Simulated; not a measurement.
# KC8: what a guessed cell relaxes into

Where does this trial cell of KC8 go when cell and atoms are let free?

Method: DFT PBE, scalar-relativistic, plane waves, PAW.

1 further run of the same task is left out (it didn't finish).

### 1 Starting point

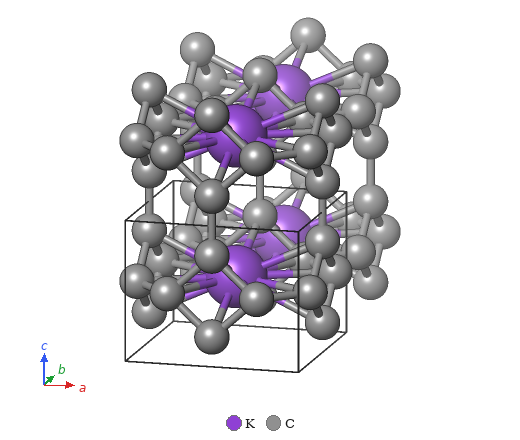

The starting structure, seen slightly off an axis (potassium purple, carbon grey). 1×2×2 cells are drawn. Atoms on the faces are drawn again on the opposite ones.

Coordinates:

```
CELL_PARAMETERS angstrom
4.23352 0.00000 0.00000
0.00000 4.23352 0.00000
0.00000 0.00000 3.40743
ATOMIC_POSITIONS crystal
K 0.50000 0.50000 0.50000
C 0.50000 0.00000 0.78742
C 0.00000 0.50000 0.78742
C 0.24225 0.00000 0.50000
C 0.75775 0.00000 0.50000
C 0.00000 0.24225 0.50000
C 0.00000 0.75775 0.50000
C 0.50000 0.00000 0.21258
C 0.00000 0.50000 0.21258
```

The cell is invented: 3-, 4-connected net of one element, guests in its cages (P4/mmm, No. 123). Its size is a rough estimate.

### 2 A first look at the guess

input.yaml

```yaml
crystal:
  lattice:
    - [4.23352041, 0.0, 0.0]
    - [0.0, 4.23352041, 0.0]
    - [0.0, 0.0, 3.40743159]
  atoms:
    - { symbol: K, position: [0.5, 0.5, 0.5] }
    - { symbol: C, position: [0.5, 0.0, 0.78742072] }
    - { symbol: C, position: [0.0, 0.5, 0.78742072] }
    - { symbol: C, position: [0.24225281, 0.0, 0.5] }
    - { symbol: C, position: [0.75774719, 0.0, 0.5] }
    - { symbol: C, position: [0.0, 0.24225281, 0.5] }
    - { symbol: C, position: [0.0, 0.75774719, 0.5] }
    - { symbol: C, position: [0.5, 0.0, 0.21257928] }
    - { symbol: C, position: [0.0, 0.5, 0.21257928] }
basis:
  ecutwfc: 420
kpoints:
  mp_grid: { grid: [4, 4, 6] }
hamiltonian:
  xc: pbe
scf:
  occupations: { method: gaussian, width: 0.1 }
  lower_state_search: "off"
output:
  forces: true
  stress: true
  eigenvalues: true
```

The run is started by

```sh
dft run input.yaml --threads 1 --pin off --max-ram 2048MiB --backend cpu --events-out ev --progress --plain --runs-dir out
```

Log, shortened:

```text
Warning: RAYON_NUM_THREADS=1 ignored (pool sized by the plan → 1); use --threads N
[...]
Pseudopotentials: kind: paw
Pseudopotential: K, paw, valence charge 9, recommended cutoff 420 eV (normal), K.paw
Pseudopotential: C, paw, valence charge 4, recommended cutoff 420 eV (normal), C.paw
Functional definition: PBE
[...]
Crystal: 9 atoms, lattice volume = 61.070 Å³
Basis set: ecut = 420 eV, 1187 PW (Γ), exchange–correlation on 60×60×48 points (8 copies of the dense FFT grid, shifted against one another)
Bands: 30, of which v1, the nominal top of the filled ones, is band 21 counted from 1 (20 counted from 0)
Symmetry: 16 space group operations
Space group: P4/mmm (ITA 123), of the structure as read, at distance tolerance 3.9e-5 Å
k-points: 24 of 96
[...]
SCF iter   1: F=—  HF=-3533.985376 eV  |F-HF|=—  |Δ(HF+E_count)|=         —  Δρ=1.38e-2  dr2=7.73e-2  ethr=1.77e-3  ⟨swp⟩=7.7  Hψ=3793  notcnv=0  defer=19
[...]
SCF iter   6: F=-3533.966334 eV  HF=-3533.966334 eV  |F-HF|=9.20e-8  |Δ(HF+E_count)|=   2.71e-6  Δρ=9.63e-6  dr2=5.38e-8  ethr=2.44e-10  ⟨swp⟩=9.2  Hψ=4050  notcnv=0
[...]
SCF converged after 6 iterations
Free energy (F): -3533.966334 eV
[...]
E sigma→0 (E₀):  -3533.965211 eV
Entropy (-TS):   -0.002246 eV (-0.250 meV/atom)
Fermi energy:    14.625728 eV
[...]
--- Forces (eV/Å), atoms counted from 1 ---
  atom   1  K      0.00000000    -0.00000000     0.00000000
  atom   2  C      0.00000000     0.00000000     5.86045923
  atom   3  C     -0.00000000     0.00000000     5.86045923
  atom   4  C      3.46929484     0.00000000     0.00000000
  atom   5  C     -3.46929484     0.00000000     0.00000000
  atom   6  C      0.00000000     3.46929484     0.00000000
  atom   7  C      0.00000000    -3.46929484     0.00000000
  atom   8  C      0.00000000     0.00000000    -5.86045923
[...]
--- Stress (GPa, compression-positive) ---
      103.386378       0.000000       0.000000
        0.000000     103.386378       0.000000
        0.000000       0.000000      14.311526
  P = ⅓ Tr σ = 73.6948 GPa (736.948 kbar)
--- Band table (eV; the first three rows and the last of 24) ---
[...]
```

Run time: 2.9 s. Hardware: 1 thread of Arm Neoverse V1, shared host; peak memory 0.31 GiB.

Read-out: pressure 73.7 GPa, largest force 5.86 eV/Å, gap on this mesh none (metal). A cheap, loose relaxation comes first.

### 3 A loose first relaxation

input.yaml, as its differences from that of step 2:

```diff
@@ -28 +28,6 @@
   eigenvalues: true
+relax:
+  adjacent_minimum: "off"
+  f_tol: 0.04
+  max_steps: 70
+  cell: { stress_tol: 0.4 }
```

The run is started by

```sh
dft run input.yaml --threads 1 --pin off --max-ram 2048MiB --backend cpu --events-out ev --progress --plain --runs-dir out
```

Log:

```text
Warning: RAYON_NUM_THREADS=1 ignored (pool sized by the plan → 1); use --threads N
Engine: dft, aarch64-unknown-linux-gnu
[... 4 set-up lines as earlier in the session ...]
  parameter kappa = 0.804
  parameter beta = 0.06672455060314922
  exchange = pbe_x(kappa = kappa, mu = beta*pi^2/3)
  correlation = pbe_c(beta = beta)
Crystal: 9 atoms, lattice volume = 61.070 Å³
Basis set: ecut = 420 eV, 1187 PW (Γ), exchange–correlation on 60×60×48 points (8 copies of the dense FFT grid, shifted against one another)
Bands: 30, of which v1, the nominal top of the filled ones, is band 21 counted from 1 (20 counted from 0)
[... 2 set-up lines as earlier in the session ...]
k-points: 24 of 96
Non-local potential: K, projectors of the file, l = 0: 3, l = 1: 2, l = 2: 2
Non-local potential: C, projectors of the file, l = 0: 2, l = 1: 2, l = 2: 1
PAW form: soft (Blöchl's): semilocal exchange-correlation on the pseudo side does not see the compensation charge
PAW one-centre angular grid: K, 110 points (default); XC on 64 Gauss nodes
PAW one-centre angular grid: C, 110 points (default); XC on 64 Gauss nodes
Initial density: superposition of atomic densities (neutral atoms: chi_scale 0, normalization atom), corrected by the library's trained network
Initial wavefunctions: pseudopotential atomic-orbital guess
Functional: x = pbe(κ = 0.804, μ = 0.2195149727645171), c = pbe(β = 0.06672455060314922)
SCF iter   1: F=—  HF=-3533.985376 eV  |F-HF|=—  |Δ(HF+E_count)|=         —  Δρ=1.38e-2  dr2=7.73e-2  ethr=1.77e-3  ⟨swp⟩=7.7  Hψ=3794  notcnv=0  defer=18
preconditioner: auto → Resta (q_TF=auto, 2.553 Å⁻¹)  ε∞=4.1  [insulator: Δε(μ)=0.250 eV  Ē_g=16.826 eV  σ=0.100 eV  W_gap=0.76  n_scr=18 (ndim 8)  ℏωp=29.7 eV  f_vac=0.004  D(μ)=0.42/eV (n_scr^D=0)  ε∞_Penn≈4.1]
SCF iter   2: F=—  HF=-3533.971660 eV  |F-HF|=—  |Δ(HF+E_count)|=   1.37e-2  Δρ=7.63e-3  dr2=2.67e-2  ethr=1.89e-4  ⟨swp⟩=1.1  Hψ=915  notcnv=0  defer=31
SCF iter   3: F=—  HF=-3533.966076 eV  |F-HF|=—  |Δ(HF+E_count)|=   5.58e-3  Δρ=7.89e-4  dr2=3.74e-4  ethr=6.51e-5  ⟨swp⟩=2.0  Hψ=1132  notcnv=0  defer=31
SCF iter   4: F=—  HF=-3533.966224 eV  |F-HF|=—  |Δ(HF+E_count)|=   1.47e-4  Δρ=2.01e-4  dr2=4.90e-5  ethr=9.13e-7  ⟨swp⟩=2.2  Hψ=1094  notcnv=0  defer=31
SCF iter   5: F=—  HF=-3533.966331 eV  |F-HF|=—  |Δ(HF+E_count)|=   1.08e-4  Δρ=6.27e-5  dr2=2.35e-6  ethr=1.20e-7  ⟨swp⟩=2.0  Hψ=1069  notcnv=0  defer=35
SCF iter   6: F=-3533.966334 eV  HF=-3533.966334 eV  |F-HF|=9.22e-8  |Δ(HF+E_count)|=   2.70e-6  Δρ=9.66e-6  dr2=5.39e-8  ethr=2.44e-10  ⟨swp⟩=10.4  Hψ=4361  notcnv=0
SCF 1 converged in 6 iterations: F = -3533.966334 eV  dr2 = 5.39e-8
relax step   1: F+E_penalty+E_count = -3533.96633415 eV  Δ(F+E_penalty+E_count) = +0.000e0 eV  max|allowed force component| = 5.860e0 eV/Å  Δτ_max = 0.0000 Å  P = +73.695 GPa  Ω = 61.070 Å³  (6 SCF iters, dr2 threshold 1.00e-7 eV, accepted)
Crystal: 9 atoms, lattice volume = 66.969 Å³
Basis set: ecut = 420 eV, 1315 PW (Γ), exchange–correlation on 60×60×48 points (8 copies of the dense FFT grid, shifted against one another)
Initial density: handed on by an earlier stage of this run
Initial wavefunctions: those handed on with the density
iter 1 solved again at ethr=1.15e-3 eV; its pass at ethr=3.10e-3 eV (dr2=4.71e-1 eV) is discarded
SCF iter   1: F=—  HF=-3537.295215 eV  |F-HF|=—  |Δ(HF+E_count)|=         —  Δρ=2.56e-2  dr2=4.73e-1  ethr=1.15e-3  ⟨swp⟩=2.0  Hψ=4247  notcnv=0
preconditioner: auto → LDOS  [insulator: Δε(μ)=0.875 eV  Ē_g=16.098 eV  σ=0.100 eV  W_gap=0.87  n_scr=18 (ndim 8)  ℏωp=28.3 eV  f_vac=0.019  D(μ)=1.63/eV (n_scr^D=10)  ε∞_Penn≈4.1  β→1.0]
SCF iter   2: F=—  HF=-3537.185840 eV  |F-HF|=—  |Δ(HF+E_count)|=   1.09e-1  Δρ=1.21e-2  dr2=1.09e-1  ethr=1.15e-3  ⟨swp⟩=3.1  Hψ=1497  notcnv=0
SCF iter   3: F=—  HF=-3537.147069 eV  |F-HF|=—  |Δ(HF+E_count)|=   3.88e-2  Δρ=2.57e-3  dr2=4.82e-3  ethr=2.66e-4  ⟨swp⟩=2.0  Hψ=1399  notcnv=0  defer=72
SCF iter   4: F=—  HF=-3537.145804 eV  |F-HF|=—  |Δ(HF+E_count)|=   1.26e-3  Δρ=5.07e-4  dr2=1.73e-4  ethr=1.18e-5  ⟨swp⟩=2.1  Hψ=1037  notcnv=0  defer=72
SCF iter   5: F=—  HF=-3537.145881 eV  |F-HF|=—  |Δ(HF+E_count)|=   7.73e-5  Δρ=9.98e-5  dr2=5.43e-6  ethr=4.21e-7  ⟨swp⟩=2.0  Hψ=1043  notcnv=0  defer=72
SCF iter   6: F=-3537.145882 eV  HF=-3537.145882 eV  |F-HF|=3.53e-8  |Δ(HF+E_count)|=   1.10e-6  Δρ=1.78e-5  dr2=1.62e-7  ethr=2.20e-9  ⟨swp⟩=11.2  Hψ=4042  notcnv=0
the search or the solves at the SCF's close seem to have found levels that the self-consistency loop had missed (the run counts 1). By its estimate they hold under 1e-12 electrons; where the run keeps them, the occupations were computed again with them
SCF 2 converged in 6 iterations: F = -3537.145882 eV  dr2 = 1.62e-7
relax step   2: F+E_penalty+E_count = -3537.14588228 eV  Δ(F+E_penalty+E_count) = -3.180e0 eV  max|allowed force component| = 2.867e0 eV/Å  Δτ_max = 0.0201 Å  P = +32.930 GPa  Ω = 66.969 Å³  energy of the carried Pulay correction = -2.356e-2 eV  (6 SCF iters, dr2 threshold 9.00e-7 eV, accepted)
Crystal: 9 atoms, lattice volume = 72.476 Å³
Basis set: ecut = 420 eV, 1419 PW (Γ), exchange–correlation on 60×60×48 points (8 copies of the dense FFT grid, shifted against one another)
iter 1 solved again at ethr=6.41e-4 eV; its pass at ethr=3.10e-3 eV (dr2=2.63e-1 eV) is discarded
SCF iter   1: F=—  HF=-3538.325802 eV  |F-HF|=—  |Δ(HF+E_count)|=         —  Δρ=1.86e-2  dr2=2.64e-1  ethr=6.41e-4  ⟨swp⟩=1.8  Hψ=4202  notcnv=0
preconditioner: auto → LDOS  [insulator: Δε(μ)=0.784 eV  Ē_g=15.493 eV  σ=0.100 eV  W_gap=0.59  n_scr=18 (ndim 8)  ℏωp=27.2 eV  f_vac=0.020  D(μ)=1.19/eV (n_scr^D=4)  ε∞_Penn≈4.1  β→1.0]
SCF iter   2: F=—  HF=-3538.269785 eV  |F-HF|=—  |Δ(HF+E_count)|=   5.60e-2  Δρ=8.71e-3  dr2=6.34e-2  ethr=6.41e-4  ⟨swp⟩=2.7  Hψ=1444  notcnv=0
SCF iter   3: F=—  HF=-3538.246728 eV  |F-HF|=—  |Δ(HF+E_count)|=   2.31e-2  Δρ=1.93e-3  dr2=3.19e-3  ethr=1.55e-4  ⟨swp⟩=2.0  Hψ=1377  notcnv=0  defer=24
SCF iter   4: F=—  HF=-3538.245775 eV  |F-HF|=—  |Δ(HF+E_count)|=   9.53e-4  Δρ=3.40e-4  dr2=6.17e-5  ethr=7.79e-6  ⟨swp⟩=2.0  Hψ=1129  notcnv=0  defer=25
SCF iter   5: F=—  HF=-3538.245741 eV  |F-HF|=—  |Δ(HF+E_count)|=   3.35e-5  Δρ=5.96e-5  dr2=1.86e-6  ethr=1.51e-7  ⟨swp⟩=2.1  Hψ=1108  notcnv=0  defer=25
SCF iter   6: F=-3538.245742 eV  HF=-3538.245742 eV  |F-HF|=9.23e-9  |Δ(HF+E_count)|=   6.42e-7  Δρ=1.12e-5  dr2=3.94e-8  ethr=2.20e-9  ⟨swp⟩=10.8  Hψ=3632  notcnv=0
the search or the solves at the SCF's close seem to have found levels that the self-consistency loop had missed (the run counts 2). By its estimate they hold under 1e-12 electrons; where the run keeps them, the occupations were computed again with them
SCF 3 converged in 6 iterations: F = -3538.245742 eV  dr2 = 3.94e-8
relax step   3: F+E_penalty+E_count = -3538.24574212 eV  Δ(F+E_penalty+E_count) = -1.100e0 eV  max|allowed force component| = 1.042e0 eV/Å  Δτ_max = 0.0218 Å  P = +8.412 GPa  Ω = 72.476 Å³  energy of the carried Pulay correction = -4.369e-2 eV  (6 SCF iters, dr2 threshold 9.00e-7 eV, accepted)
[... 10 lines left out ...]
relax step   4: F+E_penalty+E_count = -3538.35817336 eV  Δ(F+E_penalty+E_count) = -1.124e-1 eV  max|allowed force component| = 1.938e-1 eV/Å  Δτ_max = 0.0264 Å  P = -3.688 GPa  Ω = 76.377 Å³  energy of the carried Pulay correction = -5.698e-2 eV  (5 SCF iters, dr2 threshold 9.00e-7 eV, accepted)
[... 10 lines left out ...]
relax step   5: F+E_penalty+E_count = -3538.33206052 eV  Δ(F+E_penalty+E_count) = +2.611e-2 eV  max|allowed force component| = 1.307e0 eV/Å  Δτ_max = 0.0128 Å  P = +2.947 GPa  Ω = 74.798 Å³  energy of the carried Pulay correction = -5.169e-2 eV  (5 SCF iters, dr2 threshold 9.00e-7 eV, rejected (line search))
[... 11 lines left out ...]
relax step   6: F+E_penalty+E_count = -3538.37405367 eV  Δ(F+E_penalty+E_count) = -1.588e-2 eV  max|allowed force component| = 2.037e-2 eV/Å  Δτ_max = 0.0014 Å  P = -0.287 GPa  Ω = 75.415 Å³  energy of the carried Pulay correction = -5.377e-2 eV  (6 SCF iters, accepted)
[... 10 lines left out ...]
relax step   7: F+E_penalty+E_count = -3538.55426493 eV  Δ(F+E_penalty+E_count) = -1.802e-1 eV  max|allowed force component| = 2.111e-2 eV/Å  Δτ_max = 0.0000 Å  P = +2.261 GPa  Ω = 75.415 Å³  stress off target by 2.91e0 GPa  SCF on the basis re-selected at this cell (its energy is not comparable with the rows above)  (5 SCF iters)
[... 11 lines left out ...]
relax step   8: F+E_penalty+E_count = -3538.55884891 eV  Δ(F+E_penalty+E_count) = -4.584e-3 eV  max|allowed force component| = 1.821e-2 eV/Å  Δτ_max = 0.0025 Å  P = +0.182 GPa  Ω = 76.191 Å³  energy of the carried Pulay correction = -2.757e-3 eV  (4 SCF iters, dr2 threshold 9.00e-7 eV, accepted)
iter 1 solved again at ethr=7.58e-8 eV; its pass at ethr=3.10e-3 eV (dr2=3.11e-5 eV) is discarded
SCF iter   1: F=—  HF=-3538.561859 eV  |F-HF|=—  |Δ(HF+E_count)|=         —  Δρ=8.06e-5  dr2=1.26e-6  ethr=7.58e-8  ⟨swp⟩=3.4  Hψ=5548  notcnv=0
preconditioner: auto → LDOS  [metal: Δε(μ)=0.067 eV  Ē_g=15.150 eV  σ=0.100 eV  W_gap=0.35  n_scr=18 (ndim 8)  ℏωp=26.6 eV  f_vac=0.013  D(μ)=1.06/eV (n_scr^D=4)  β→1.0]
SCF iter   2: F=—  HF=-3538.561981 eV  |F-HF|=—  |Δ(HF+E_count)|=   1.22e-4  Δρ=2.45e-5  dr2=5.73e-7  ethr=3.07e-9  ⟨swp⟩=2.0  Hψ=1199  notcnv=0
SCF iter   3: F=—  HF=-3538.561981 eV  |F-HF|=—  |Δ(HF+E_count)|=   2.03e-7  Δρ=6.37e-6  dr2=1.92e-8  ethr=1.40e-9  ⟨swp⟩=2.0  Hψ=1114  notcnv=0
SCF iter   4: F=-3538.561981 eV  HF=-3538.561981 eV  |F-HF|=1.65e-10  |Δ(HF+E_count)|=   4.27e-9  Δρ=8.37e-7  dr2=1.83e-10  ethr=1.40e-11  ⟨swp⟩=9.6  Hψ=3033  notcnv=0
SCF 9 converged in 4 iterations: F = -3538.561981 eV  dr2 = 1.83e-10
relax step   9: F+E_penalty+E_count = -3538.56198080 eV  Δ(F+E_penalty+E_count) = -3.132e-3 eV  max|allowed force component| = 1.998e-2 eV/Å  Δτ_max = 0.0000 Å  P = +0.186 GPa  Ω = 76.191 Å³  stress off target by 2.78e-1 GPa  SCF on the basis re-selected at this cell (its energy is not comparable with the rows above)  (4 SCF iters)
basis re-selected at this cell: Δ(F+E_penalty+E_count) = -3.132e-3 eV, ΔP = +0.004 GPa vs the last step (what re-selecting the basis moved, of the pressure what is left beyond the Pulay correction that the steps carried, after the strain that the cell walked since its last selection, with what the two solves' SCF thresholds leave and, on support functions, any second-order correction that the steps lacked; it is no measure of the basis error at this ecutwfc). This SCF's stress stands 2.78e-1 GPa from its target on what of the cell is left free (relax.cell.stress_tol is 4.00e-1 GPa) and its largest allowed force component is 2.00e-2 eV/Å (relax.f_tol is 4.00e-2 eV/Å): within both
SCF converged after 4 iterations
Free energy (F): -3538.561981 eV
Harris-Foulkes:  -3538.561981 eV  (|F-HF|=1.65e-10)
Internal energy: -3538.556694 eV  (E = F + TS)
E sigma→0 (E₀):  -3538.559337 eV
Entropy (-TS):   -0.005287 eV (-0.587 meV/atom)
Fermi energy:    11.249728 eV
--- Per-component energies (eV) ---
  E_band       = -10.550873
  E_kinetic    = 977.321928
  E_local      = -1217.661411  (includes V_loc(G=0)·N_el)
  E_nonlocal   = 226.740551
  E_hartree    = 363.412528
  E_xc         = -520.819219
  E_vxc        = -643.212906  (∫ρ·V_xc dr)
  E_paw        = -1574.331584  (= ΣΔE_a)
  E_vpaw       = -80.564002  (= ΣTr[D̂ρ^β])
  E_aug_tail   = 0.000058  (compensation charges beyond the density's cutoff)
  E_ewald      = -1793.219545
  E_smearing   = -0.005287  (= −TS)
  E_closure    = -0.000000  (closes the sum)
  Σ components = -3538.561981   (vs F -3538.561981, Δ=0.00e0)
--- Forces (eV/Å), atoms counted from 1 ---
  atom   1  K      0.00000000     0.00000000     0.00000000
  atom   2  C      0.00000000     0.00000000     0.01997721
  atom   3  C      0.00000000     0.00000000     0.01997721
  atom   4  C      0.00569135     0.00000000     0.00000000
  atom   5  C     -0.00569135    -0.00000000     0.00000000
  atom   6  C     -0.00000000     0.00569135     0.00000000
  atom   7  C      0.00000000    -0.00569135     0.00000000
  atom   8  C      0.00000000     0.00000000    -0.01997721
  atom   9  C      0.00000000     0.00000000    -0.01997721
  max |Σ_I F_I| component: 5.55e-17 eV/Å
--- Stress (GPa, compression-positive) ---
        0.278223       0.000000       0.000000
        0.000000       0.278223       0.000000
        0.000000       0.000000       0.001699
  P = ⅓ Tr σ = 0.1860 GPa (1.860 kbar)
--- Band table (eV; the first three rows and the last of 24) ---
  k-point 0: bands = ["-19.7832", "-9.2482", "-7.5932", "-4.5162", "-4.5162", "-3.1690", "-2.4255", "-1.7170", "-1.7170", "-0.5661", "-0.5060", "1.3280", "2.9639", "4.4536", "4.9017", "4.9017", "5.8543", "5.8543", "8.0878", "8.0878", "12.6220", "12.6220", "14.0729", "14.1500", "15.4895", "15.4895", "16.7012", "17.0630", "17.0630", "17.4118"]
  k-point 1: bands = ["-19.7642", "-9.0599", "-7.3818", "-4.4326", "-4.4326", "-3.7598", "-2.4731", "-1.6682", "-1.5722", "-1.5722", "-1.3565", "2.7383", "4.3015", "4.5152", "4.7354", "4.7354", "5.2150", "5.2150", "8.2849", "8.2849", "11.8935", "11.8935", "13.3631", "14.8187", "16.3332", "16.3332", "16.7939", "17.4517", "18.0740", "18.0740"]
  k-point 2: bands = ["-19.7257", "-8.5647", "-6.8046", "-5.0050", "-4.2587", "-4.2587", "-3.3472", "-2.8083", "-1.6283", "-1.2021", "-1.2021", "3.3216", "3.3216", "4.4139", "4.6430", "5.6920", "5.6920", "6.3032", "7.7132", "7.7132", "11.3012", "11.3012", "12.8732", "16.4690", "17.0014", "17.5337", "17.9600", "17.9600", "19.0334", "19.1463"]
  k-point 23: bands = ["-19.6781", "-7.6678", "-7.6678", "-5.5617", "-4.7167", "-4.7167", "-3.8145", "-2.4598", "-2.4598", "0.9025", "2.0424", "2.8314", "3.6370", "3.6370", "4.3124", "4.3752", "6.3776", "6.3776", "6.3879", "7.8706", "8.0110", "14.3388", "14.9423", "15.5322", "15.5322", "16.0702", "16.0702", "17.0299", "17.0299", "18.4040"]
--- Relaxed structure (7 steps of the walk, 6 accepted, 2 SCFs on fresh bases) ---
  F+E_penalty+E_count = -3538.56198080 eV   max|allowed force component| = 1.998e-2 eV/Å   (the final SCF, on the basis selected at the relaxed cell)
  cell:  # Å, volume = 76.1907 Å³
    - [4.7094378580652885, 2.0704527464249134e-34, 0.0]
    - [2.0704527464249134e-34, 4.7094378580652885, 0.0]
    - [0.0, 0.0, 3.435291060527337]
  atoms:
    - { symbol: K, position: [0.5, 0.5, 0.5] }
    - { symbol: C, position: [0.5, -7.582066294196497e-35, 0.8000874827835577] }
    - { symbol: C, position: [1.8104807069850033e-19, 0.5, 0.8000874827835577] }
    - { symbol: C, position: [0.2567033010381888, 4.075360633130618e-35, 0.5] }
    - { symbol: C, position: [0.7432966989618112, -1.0425341154520185e-35, 0.5] }
    - { symbol: C, position: [1.8104807069850028e-19, 0.2567033010381888, 0.5] }
    - { symbol: C, position: [1.8104807069850028e-19, 0.7432966989618112, 0.5] }
    - { symbol: C, position: [0.5, -1.2131306070714398e-34, 0.19991251721644218] }
    - { symbol: C, position: [1.8104807069850045e-19, 0.5, 0.19991251721644218] }
```

It took 29 s on 1 thread of Arm Neoverse V1, shared host; peak memory 0.34 GiB.

Step by step:

```csv
step,E - E(step 1) (eV/cell),largest force component (eV/Å),pressure (GPa),volume (Å³)
1,0.0000,5.8605,73.69,61.07
2,-3.1795,2.8669,32.93,66.97
3,-4.2794,1.0423,8.41,72.48
4,-4.3918,0.1938,-3.69,76.38
5,-4.3657,1.3070,2.95,74.80
6,-4.4077,0.0204,-0.29,75.41
7,-4.5879,0.0211,2.26,75.41
8,-4.5925,0.0182,0.18,76.19
9,-4.5956,0.0200,0.19,76.19
```

Step 1 is the start. Steps 7, 9 each repeat the geometry before them on a plane-wave basis chosen anew, so the energy can jump there without any move. Step 5 was tried and not accepted.

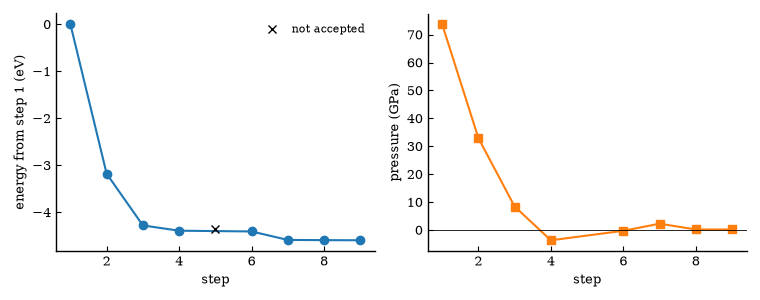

Energy and pressure along the relaxation.

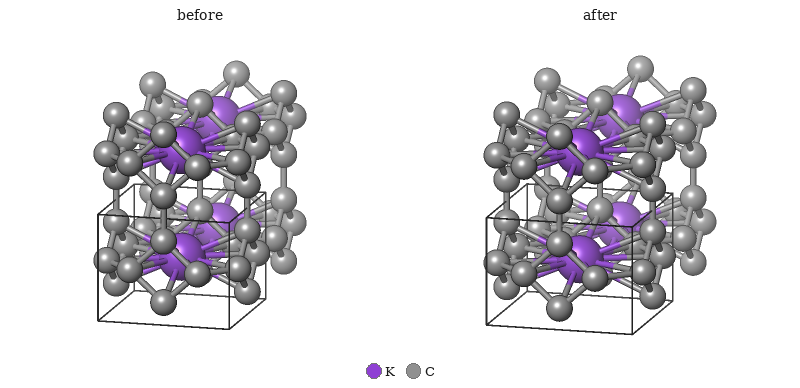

The structure before (left) and after (right) the relaxation, drawn at the same scale.

|  | before | after | change |
| --- | --- | --- | --- |
| a (Å) | 4.234 | 4.709 | +11.2 % |
| b (Å) | 4.234 | 4.709 | +11.2 % |
| c (Å) | 3.407 | 3.435 | +0.8 % |
| volume (Å³/atom) | 6.79 | 8.47 | +24.8 % |
| shortest distance (Å) | 1.449 | 1.374 | -5.2 % |
| space group (0.01 Å) | P4/mmm | P4/mmm | same |

Forces and stress were held to the start's 16 operations: a distortion of lower symmetry was not tested.

(Continued in part 2 of 2.)
